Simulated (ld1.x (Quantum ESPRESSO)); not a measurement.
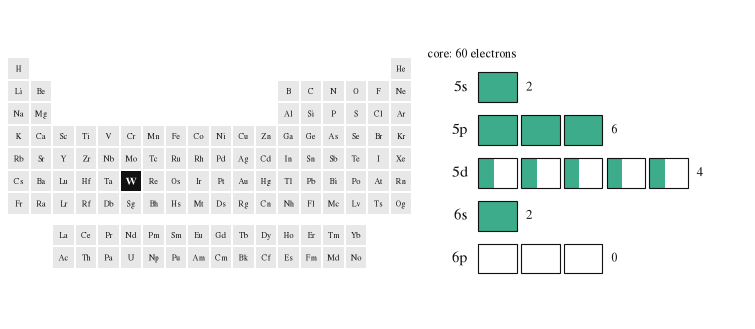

Fig. 1: Left, the place of tungsten in the periodic table; right, the valence shells of the reference configuration: a box for each of the 2l + 1 orbitals, shaded by the share of the shell that is filled, with the electron count at the right.

## Pseudopotential generation for W (part 1 of 2)

System: tungsten (W, Z = 74), core [Kr] 4d10 4f14, reference valence 5s2 5p6 5d4 6s2 6p0, valence charge 14.
Method: PAW potential, Wu–Cohen, scalar-relativistic, made with ld1.x (Quantum ESPRESSO) 7.5.

**The input**
```
 &input
   title='W', zed=74., rel=1, dft='WC', iswitch=3,
   config='[Xe] 4f14 5d4 6s2 6p0',
   nld=3, rlderiv=2.90, eminld=-8.0, emaxld=5.0, deld=0.04
 /
 &inputp
   pseudotype=3, lpaw=.true., tm=.true., lloc=-2, rcloc=1.15,
   nlcc=.true., new_core_ps=.true.,
   which_augfun='BESSEL', rmatch_augfun=1.15,
   file_pseudopw='W.UPF', file_wfcaegen='ae.wfc', file_wfcncgen='nc.wfc', file_beta='beta', file_chi='chi', file_wfcusgen='us.wfc'
 /
6
5S  1  0   2.00   0.00  1.10  1.16  0.0
6S  2  0   2.00   0.00  1.10  1.16  0.0
5P  2  1   6.00   0.00  2.00  2.20  0.0
6P  3  1   0.00   0.00  2.00  2.20  0.0
5D  3  2   4.00   0.00  1.95  2.65  0.0
5D  3  2   0.00   0.10  1.95  2.65  0.0
 &test
   configts(1)='5s2 5p6 5d4 6s2 6p0'
 /
```

**Input of the test run**
```
 &input
   title='W', zed=74., rel=1, dft='WC', iswitch=2,
   config='[Xe] 4f14 5d4 6s2 6p0'
 /
 &test
   file_pseudo='W.UPF', nconf=8,
   configts(1)='5s2 5p6 5d4 6s2 6p0',
   configts(2)='5s2 5p6 5d4 6s1 6p0',
   configts(3)='5s2 5p6 5d4 6s0 6p0',
   configts(4)='5s2 5p6 5d3 6s0 6p0',
   configts(5)='5s2 5p5 5d4 6s2 6p0',
   configts(6)='5s1 5p6 5d4 6s2 6p0',
   configts(7)='5s2 5p6 5d4.5 6s1.5 6p0',
   configts(8)='5s2 5p6 5d3 6s2 6p0'
 /
```

Hardware: 1 CPU thread, shared host.

Launched with:
```bash
ld1.x < W.in > W.out
```

**Log**
```
     Program LD1 v.7.5
     --------------------------- All-electron run ----------------------------

     W
     scalar relativistic calculation

     atomic number is 74.00
     dft =WC   lsd =0 sic =0 latt =0  beta=0.20 tr2=1.0E-14
     Exchange-correlation= WC
                           (   1   4  11   4   0   0   0)
     mesh =1273 r(mesh) =  99.08072 a.u. xmin = -7.00 dx = 0.01250
     1 Ry =  13.60569312 eV, c = 137.03599908

     n l     nl                  e(Ry)          e(Ha)          e(eV)
     1 0     1S 1( 2.00)     -5107.5781     -2553.7890    -69492.1402
     2 0     2S 1( 2.00)      -881.5379      -440.7689    -11993.9335
     2 1     2P 1( 6.00)      -770.9723      -385.4862    -10489.6127
     3 0     3S 1( 2.00)      -203.0109      -101.5054     -2762.1036
     3 1     3P 1( 6.00)      -170.2725       -85.1362     -2316.6750
     4 0     4S 1( 2.00)       -41.8664       -20.9332      -569.6209
     4 1     4P 1( 6.00)       -31.1276       -15.5638      -423.5127
     3 2     3D 1(10.00)      -132.6081       -66.3041     -1804.2253
     5 0     5S 1( 2.00)        -5.8130        -2.9065       -79.0898
     5 1     5P 1( 6.00)        -3.1755        -1.5877       -43.2044
     4 2     4D 1(10.00)       -17.5181        -8.7591      -238.3465
     4 3     4F 1(14.00)        -2.4413        -1.2206       -33.2150
     5 2     5D 1( 4.00)        -0.3315        -0.1657        -4.5097
     6 0     6S 1( 2.00)        -0.4233        -0.2116        -5.7589
     6 1     6P 1( 0.00)        -0.0968        -0.0484        -1.3169

     final scf error:  6.6E-15 reached in  27 iterations

     Etot =  -32282.748859 Ry,  -16141.374430 Ha, -439229.174148 eV

     Ekin =   35576.959131 Ry,   17788.479566 Ha,  484049.188186 eV
     Encl =  -79829.601684 Ry,  -39914.800842 Ha,-1086137.062639 eV
     Eh   =   12612.980660 Ry,    6306.490330 Ha,  171608.344225 eV
     Exc  =    -643.086967 Ry,    -321.543483 Ha,   -8749.643920 eV

     normalization and overlap integrals

     s(1S/1S) =  1.000000  <r> =   0.0183  <r2> =    0.0005  r(max) =   0.0115
     s(2S/2S) =  1.000000  <r> =   0.0776  <r2> =    0.0071  r(max) =   0.0653
     s(2P/2P) =  1.000000  <r> =   0.0694  <r2> =    0.0059  r(max) =   0.0541
     s(3S/3S) =  1.000000  <r> =   0.2011  <r2> =    0.0462  r(max) =   0.1842
     s(3P/3P) =  1.000000  <r> =   0.2013  <r2> =    0.0470  r(max) =   0.1842
     s(4S/4S) =  1.000000  <r> =   0.4495  <r2> =    0.2282  r(max) =   0.4204
     s(4P/4P) =  1.000000  <r> =   0.4780  <r2> =    0.2599  r(max) =   0.4419
     s(3D/3D) =  1.000000  <r> =   0.1824  <r2> =    0.0390  r(max) =   0.1490
     s(5S/5S) =  1.000000  <r> =   1.0667  <r2> =    1.2790  r(max) =   0.9593
     s(5P/5P) =  1.000000  <r> =   1.2495  <r2> =    1.7723  r(max) =   1.0870
     s(4D/4D) =  1.000000  <r> =   0.5114  <r2> =    0.3031  r(max) =   0.4531
     s(4F/4F) =  1.000000  <r> =   0.6078  <r2> =    0.4645  r(max) =   0.4310
     s(5D/5D) =  1.000000  <r> =   2.0719  <r2> =    5.2585  r(max) =   1.5045
     s(6S/6S) =  1.000000  <r> =   3.1532  <r2> =   11.3511  r(max) =   2.6404
     s(6P/6P) =  1.000000  <r> =   4.7956  <r2> =   27.1752  r(max) =   3.7004

     ------------------------ End of All-electron run ------------------------

     --------------------- Generating PAW atomic setup --------------------

      Generating local potential from pseudized AE potential:
      Matching radius rcloc =   1.1500
      Enforcing V''(0)=0 (lloc=-2)

      Local pseudo, rcloc= 1.157 Estimated cut-off energy=    23.51 Ry

      Computing core charge for nlcc:

       r > 0.85 : true rho core
      Core charge pseudized with two Bessel functions
      Integrated core pseudo-charge :  28.98
      Wfc-us  5S rcutus= 1.157  Estimated cut-off energy=    36.33 Ry
      Wfc-us  6S rcutus= 1.157  Estimated cut-off energy=    48.88 Ry
      Wfc-us  5P rcutus= 2.217  Estimated cut-off energy=    17.78 Ry
      Wfc-us  6P rcutus= 2.217  Estimated cut-off energy=    33.26 Ry
      Wfc-us  5D rcutus= 2.640  Estimated cut-off energy=    16.72 Ry
      Wfc-us  5D rcutus= 2.640  Estimated cut-off energy=    20.79 Ry

     Required augmentation: BESSEL   radius:    1.150000
     Suggested rho cutoff for augmentation:  74.15 Ry

     Estimated PAW energy = -757.118035 Ryd

     The PAW screened D coefficients
    10.03602     2.99837     0.00000     0.00000     0.00000     0.00000
     2.99837     0.90600     0.00000     0.00000     0.00000     0.00000
     0.00000     0.00000    -0.06269     1.82370     0.00000     0.00000
     0.00000     0.00000     1.82370     1.29451     0.00000     0.00000
     0.00000     0.00000     0.00000     0.00000    -0.07894    -0.00345
     0.00000     0.00000     0.00000     0.00000    -0.00345     0.02758

     The PAW descreened D coefficients (US)
     3.46133     0.92678     0.00000     0.00000     0.00000     0.00000
     0.92678     0.26805     0.00000     0.00000     0.00000     0.00000
     0.00000     0.00000     7.27811    -1.69401     0.00000     0.00000
     0.00000     0.00000    -1.69401    -2.64806     0.00000     0.00000
     0.00000     0.00000     0.00000     0.00000     5.44634     3.52915
     0.00000     0.00000     0.00000     0.00000     3.52915     2.28946

     ------------------- End of pseudopotential generation -------------------

     --------------------------- All-electron run ----------------------------

     W
     scalar relativistic calculation

     atomic number is 74.00
     dft = SLA  PW   WCX  PBC   lsd =0 sic =0 latt =0  beta=0.20 tr2=1.0E-14
     Exchange-correlation=  SLA  PW   WCX  PBC
                           (   1   4  11   4   0   0   0)
     mesh =1273 r(mesh) =  99.08072 a.u. xmin = -7.00 dx = 0.01250
     1 Ry =  13.60569312 eV, c = 137.03599908

     n l     nl                  e(Ry)          e(Ha)          e(eV)
     1 0     1S 1( 2.00)     -5107.5781     -2553.7890    -69492.1402
     2 0     2S 1( 2.00)      -881.5379      -440.7689    -11993.9335
     2 1     2P 1( 6.00)      -770.9723      -385.4862    -10489.6127
     3 0     3S 1( 2.00)      -203.0109      -101.5054     -2762.1036
     3 1     3P 1( 6.00)      -170.2725       -85.1362     -2316.6750
     4 0     4S 1( 2.00)       -41.8664       -20.9332      -569.6209
     4 1     4P 1( 6.00)       -31.1276       -15.5638      -423.5127
     3 2     3D 1(10.00)      -132.6081       -66.3041     -1804.2253
     5 0     5S 1( 2.00)        -5.8130        -2.9065       -79.0898
     5 1     5P 1( 6.00)        -3.1755        -1.5877       -43.2044
     4 2     4D 1(10.00)       -17.5181        -8.7591      -238.3465
     4 3     4F 1(14.00)        -2.4413        -1.2206       -33.2150
     5 2     5D 1( 4.00)        -0.3315        -0.1657        -4.5097
     6 0     6S 1( 2.00)        -0.4233        -0.2116        -5.7589
     6 1     6P 1( 0.00)        -0.0968        -0.0484        -1.3169

     final scf error:  6.6E-15 reached in  27 iterations

     Etot =  -32282.748859 Ry,  -16141.374430 Ha, -439229.174148 eV

     Ekin =   35576.959131 Ry,   17788.479566 Ha,  484049.188186 eV
     Encl =  -79829.601684 Ry,  -39914.800842 Ha,-1086137.062639 eV
     Eh   =   12612.980660 Ry,    6306.490330 Ha,  171608.344225 eV
     Exc  =    -643.086967 Ry,    -321.543483 Ha,   -8749.643920 eV

     normalization and overlap integrals

     s(1S/1S) =  1.000000  <r> =   0.0183  <r2> =    0.0005  r(max) =   0.0115
     s(2S/2S) =  1.000000  <r> =   0.0776  <r2> =    0.0071  r(max) =   0.0653
     s(2P/2P) =  1.000000  <r> =   0.0694  <r2> =    0.0059  r(max) =   0.0541
     s(3S/3S) =  1.000000  <r> =   0.2011  <r2> =    0.0462  r(max) =   0.1842
     s(3P/3P) =  1.000000  <r> =   0.2013  <r2> =    0.0470  r(max) =   0.1842
     s(4S/4S) =  1.000000  <r> =   0.4495  <r2> =    0.2282  r(max) =   0.4204
     s(4P/4P) =  1.000000  <r> =   0.4780  <r2> =    0.2599  r(max) =   0.4419
     s(3D/3D) =  1.000000  <r> =   0.1824  <r2> =    0.0390  r(max) =   0.1490
     s(5S/5S) =  1.000000  <r> =   1.0667  <r2> =    1.2790  r(max) =   0.9593
     s(5P/5P) =  1.000000  <r> =   1.2495  <r2> =    1.7723  r(max) =   1.0870
     s(4D/4D) =  1.000000  <r> =   0.5114  <r2> =    0.3031  r(max) =   0.4531
     s(4F/4F) =  1.000000  <r> =   0.6078  <r2> =    0.4645  r(max) =   0.4310
     s(5D/5D) =  1.000000  <r> =   2.0719  <r2> =    5.2585  r(max) =   1.5045
     s(6S/6S) =  1.000000  <r> =   3.1532  <r2> =   11.3511  r(max) =   2.6404
     s(6P/6P) =  1.000000  <r> =   4.7956  <r2> =   27.1752  r(max) =   3.7004

     ------------------------ End of All-electron run ------------------------

     Computing logarithmic derivative in   2.89998
     Computing logarithmic derivative in   2.89998
     Computing the partial wave expansion
     R is outside the sphere for l=    0 j= 0.00
     R is outside the sphere for l=    0 j= 0.00
     R is outside the sphere for l=    1 j= 0.00
     R is outside the sphere for l=    1 j= 0.00
     R is outside the sphere for l=    2 j= 0.00
     R is outside the sphere for l=    2 j= 0.00

     ---------------------- Testing the pseudopotential ----------------------

     W
     scalar relativistic calculation

     atomic number is 74.00   valence charge is 14.00
     dft = SLA  PW   WCX  PBC   lsd =0 sic =0 latt =0  beta=0.20 tr2=1.0E-14
     mesh =1273 r(mesh) =  99.08072 xmin = -7.00 dx = 0.01250

     n l     nl             e AE (Ry)        e PS (Ry)    De AE-PS (Ry)
     1 0     5S   1( 2.00)       -5.81299       -5.81291       -0.00009
     2 1     5P   1( 6.00)       -3.17546       -3.17534       -0.00012
     3 2     5D   1( 4.00)       -0.33146       -0.33143       -0.00002
     2 0     6S   1( 2.00)       -0.42327       -0.42326       -0.00001
     3 1     6P   1( 0.00)       -0.09679       -0.09681        0.00002

     eps = 9.3E-15  iter =  9

     Etot =  -32282.748859 Ry,  -16141.374430 Ha, -439229.174148 eV
     Etotps =  -757.118055 Ry,    -378.559027 Ha,  -10301.115911 eV

     Ekin =     256.822401 Ry,     128.411201 Ha,    3494.246782 eV
     Encl =    -478.410023 Ry,    -239.205011 Ha,   -6509.099955 eV
     Ehrt =     107.557468 Ry,      53.778734 Ha,    1463.393904 eV
     Ecxc =    -643.087902 Ry,    -321.543951 Ha,   -8749.656642 eV
     (Ecc =    -108.073632 Ry,     -54.036816 Ha,   -1470.416671 eV)

     ---------------------- End of pseudopotential test ----------------------
```

**Output of the test run (extracts)**
```
     ---------------------- Testing the pseudopotential ----------------------

     W
     scalar relativistic calculation

     atomic number is 74.00   valence charge is 14.00
     dft =SLA  PW   WCX  PBC   lsd =0 sic =0 latt =0  beta=0.20 tr2=1.0E-14
     mesh =1273 r(mesh) =  99.08072 xmin = -7.00 dx = 0.01250

     n l     nl             e AE (Ry)        e PS (Ry)    De AE-PS (Ry)
     1 0     5S   1( 2.00)       -5.81299       -5.81291       -0.00009
     2 1     5P   1( 6.00)       -3.17546       -3.17534       -0.00012
     3 2     5D   1( 4.00)       -0.33146       -0.33143       -0.00002
     2 0     6S   1( 2.00)       -0.42327       -0.42326       -0.00001
     3 1     6P   1( 0.00)       -0.09679       -0.09681        0.00002

     eps = 9.3E-15  iter =  9

     Etot =  -32282.748859 Ry,  -16141.374430 Ha, -439229.174147 eV
     Etotps =  -757.118055 Ry,    -378.559027 Ha,  -10301.115911 eV

     Ekin =     256.822401 Ry,     128.411201 Ha,    3494.246782 eV
     Encl =    -478.410023 Ry,    -239.205011 Ha,   -6509.099955 eV
     Ehrt =     107.557468 Ry,      53.778734 Ha,    1463.393904 eV
     Ecxc =    -643.087902 Ry,    -321.543951 Ha,   -8749.656642 eV
     (Ecc =    -108.073632 Ry,     -54.036816 Ha,   -1470.416671 eV)

     ---------------------- End of pseudopotential test ----------------------

     ---------------------- Testing the pseudopotential ----------------------

     W
     scalar relativistic calculation

     atomic number is 74.00   valence charge is 14.00
     dft =SLA  PW   WCX  PBC   lsd =0 sic =0 latt =0  beta=0.20 tr2=1.0E-14
     mesh =1273 r(mesh) =  99.08072 xmin = -7.00 dx = 0.01250

     n l     nl             e AE (Ry)        e PS (Ry)    De AE-PS (Ry)
     1 0     5S   1( 2.00)       -6.36551       -6.36467       -0.00084
     2 1     5P   1( 6.00)       -3.72963       -3.72895       -0.00068
     3 2     5D   1( 4.00)       -0.86602       -0.86597       -0.00005
     2 0     6S   1( 1.00)       -0.89963       -0.89970        0.00007
     3 1     6P   1( 0.00)       -0.49695       -0.49703        0.00008

     eps = 2.3E-15  iter = 19

     Etot =  -32282.091670 Ry,  -16141.045835 Ha, -439220.232632 eV
     Etotps =  -756.460605 Ry,    -378.230302 Ha,  -10292.170848 eV
     dEtot_ae =       0.657189 Ry
     dEtot_ps =       0.657450 Ry,   Delta E=      -0.000261 Ry

     Ekin =     255.778905 Ry,     127.889452 Ha,    3480.049288 eV
     Encl =    -469.697700 Ry,    -234.848850 Ha,   -6390.562772 eV
     Ehrt =     100.166565 Ry,      50.083282 Ha,    1362.835542 eV
     Ecxc =    -642.708374 Ry,    -321.354187 Ha,   -8744.492906 eV
     (Ecc =    -108.073632 Ry,     -54.036816 Ha,   -1470.416671 eV)

     ---------------------- End of pseudopotential test ----------------------
```

(Continued in part 2.) Outcome of the run: generated, but the overlap operator is not positive, so unusable.

Run time: the calculation behind this took 1.5 s (wall time) on one thread (processor not recorded).
